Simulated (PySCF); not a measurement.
## NMR shielding calculation, with input and output: H₂F₂

- system: H₂F₂, SMILES F.F
- method: GIAO PBE0/pcSseg-3 NMR shielding, non-relativistic, gas phase (PySCF 2.14.0)

The geometry comes from this level: PBE0-D3(BJ)/def2-TZVPD. Figures and captions count atoms from 1; the log counts them from 0 in places.

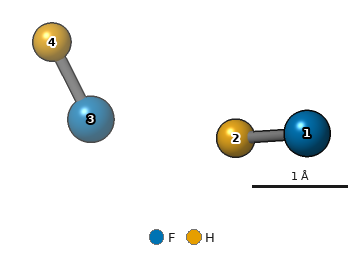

*The structure as given in the input (ball-and-stick view, seen at a tilt; atoms are numbered from 1 in the order of the input).*

Key numbers

| quantity | value |
| --- | --- |
| outcome | converged |
| total energy | −200.809959 hartree |
| HOMO | −11.19 eV |
| LUMO | −0.67 eV |
| dipole moment | 3.33 D |
| isotropic shielding, F | 399.7 to 409.5 ppm |
| isotropic shielding, H | 26.5 to 27.9 ppm |
| hardware | 1 CPU thread, shared host |
| wall time | 13 s |
| peak memory | 0.73 GiB |

Input
```
{"job": {"kind": "nmr", "xc": "PBE0", "basis": "pcSseg-3", "pop": true}, "charge": 0, "multiplicity": 1, "parts": [{"atoms": "0-1", "charge": 0, "multiplicity": 1}, {"atoms": "2-3", "charge": 0, "multiplicity": 1}]}
F      0.333217     0.097742     0.033853
H     -0.577406    -0.042522    -0.082256
F     -2.323021    -0.073628    -0.522226
H     -2.541140     0.556000    -1.162826
```

The first line tells a small driver script what to run in PySCF; the rest is the geometry in Å.

Launched with:
```bash
OMP_NUM_THREADS=1 python <driver script> task.json out
```

What the program printed
```
coarse grid: 3416 points
cycle   1  E = -200.7371950206  dE = -7.025e-02  |g| = 6.715e-01  |ddm| = 7.516e-01
cycle   2  E = -200.6794657212  dE =  5.773e-02  |g| = 9.628e-01  |ddm| = 4.200e-01
cycle   3  E = -200.8069844223  dE = -1.275e-01  |g| = 3.246e-02  |ddm| = 2.352e-01
cycle   4  E = -200.8071113729  dE = -1.270e-04  |g| = 1.090e-02  |ddm| = 9.893e-03
cycle   5  E = -200.8071208457  dE = -9.473e-06  |g| = 6.310e-03  |ddm| = 3.712e-03
cycle   6  E = -200.8071260776  dE = -5.232e-06  |g| = 3.482e-04  |ddm| = 1.524e-03
final grid: 33952 points
cycle   7  E = -200.8099567103  dE = -1.611e-04  |g| = 4.436e-03  |ddm| = 8.793e-02
cycle   8  E = -200.8099557587  dE =  9.516e-07  |g| = 4.787e-03  |ddm| = 3.504e-03
cycle   9  E = -200.8099586667  dE = -2.908e-06  |g| = 6.549e-04  |ddm| = 1.258e-03
cycle  10  E = -200.8099587209  dE = -5.419e-08  |g| = 4.741e-05  |ddm| = 1.811e-04
cycle  11  E = -200.8099587211  dE = -2.014e-10  |g| = 1.422e-05  |ddm| = 1.429e-05
converged SCF energy = -200.8099587211

GIAO shielding tensors (ppm)
atom      isotropic    diamagn.    paramagn.     s11        s22        s33       span
  0 F      409.470     470.172     -60.702    372.536    373.066    482.808    110.272
  1 H       26.526      26.946      -0.420     15.522     15.741     48.314     32.792
  2 F      399.666     468.833     -69.167    361.780    378.352    458.866     97.086
  3 H       27.914      27.382       0.533     19.887     20.951     42.904     23.017

== part 1 alone, relaxed ==
coarse grid: 1712 points
cycle   1  E = -100.3606054077  dE = -3.975e-02  |g| = 4.981e-01  |ddm| = 5.734e-01
cycle   2  E = -100.3216057951  dE =  3.900e-02  |g| = 7.481e-01  |ddm| = 2.972e-01
cycle   3  E = -100.4002367819  dE = -7.863e-02  |g| = 2.373e-02  |ddm| = 1.714e-01
cycle   4  E = -100.4003118935  dE = -7.511e-05  |g| = 4.983e-03  |ddm| = 6.373e-03
cycle   5  E = -100.4003143829  dE = -2.489e-06  |g| = 3.291e-04  |ddm| = 9.531e-04
final grid: 16976 points
cycle   6  E = -100.4012575463  dE = -7.220e-05  |g| = 3.064e-03  |ddm| = 3.196e-02
cycle   7  E = -100.4012569096  dE =  6.367e-07  |g| = 3.514e-03  |ddm| = 1.644e-03
cycle   8  E = -100.4012585164  dE = -1.607e-06  |g| = 4.115e-04  |ddm| = 8.728e-04
cycle   9  E = -100.4012585376  dE = -2.117e-08  |g| = 2.036e-05  |ddm| = 9.418e-05
cycle  10  E = -100.4012585376  dE = -3.784e-11  |g| = 3.106e-06  |ddm| = 4.491e-06
converged SCF energy = -100.4012585376

GIAO shielding tensors (ppm)
atom      isotropic    diamagn.    paramagn.     s11        s22        s33       span
  0 F      410.569     469.976     -59.407    375.144    375.144    481.420    106.276
  1 H       29.066      27.941       1.125     21.592     21.592     44.013     22.420
```

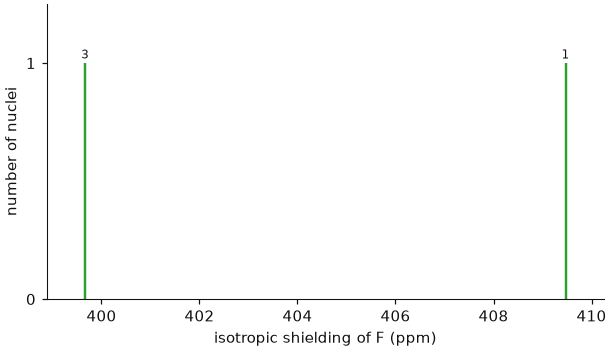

*Isotropic shieldings of the fluorine nuclei in this fixed geometry, labelled by atom number; shielding grows to the right, so chemical shift grows to the left.*

The least shielded is F3 (399.7 ppm), the most shielded F1 (409.5 ppm).

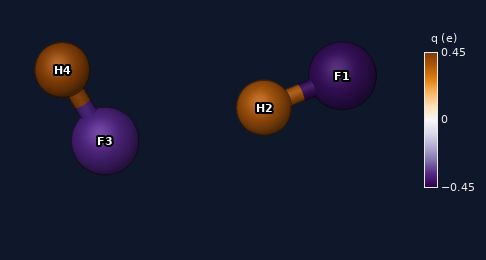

*ESP-fitted charges, as the colour of each atom (ball-and-stick view, seen at a tilt; atoms are numbered from 1 in the order of the input).*

By element: F −0.42 to −0.37 and H +0.36 to +0.43 e.

Hardware used: one thread of Arm Neoverse N1. The machine was shared with other jobs.
